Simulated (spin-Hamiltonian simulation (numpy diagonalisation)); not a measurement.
# EPR of Fe³⁺ as the crystal turns

Each point is a computed resonance of Fe³⁺ at 34 GHz for one direction of the field in the zx plane; larger points absorb more strongly. Spin S = 5/2; g = 2.0075, 2.0122 and 2.0111 along x, y and z; D = 27100 MHz; E = 5400 MHz; A(⁵⁷Fe) = −21.5 MHz.

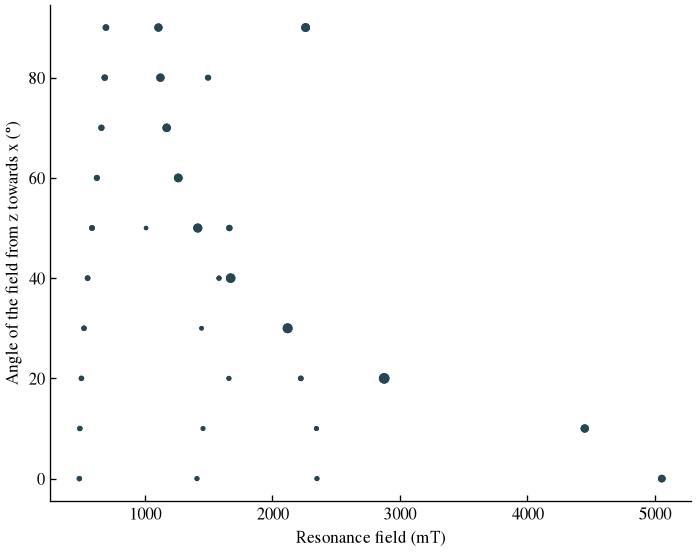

A spin of 5/2 has five allowed transitions in a strong field; where the zero-field splitting mixes the levels, further weak ones appear. With the field along z the lines run from 485.6 to 5055.6 mT.
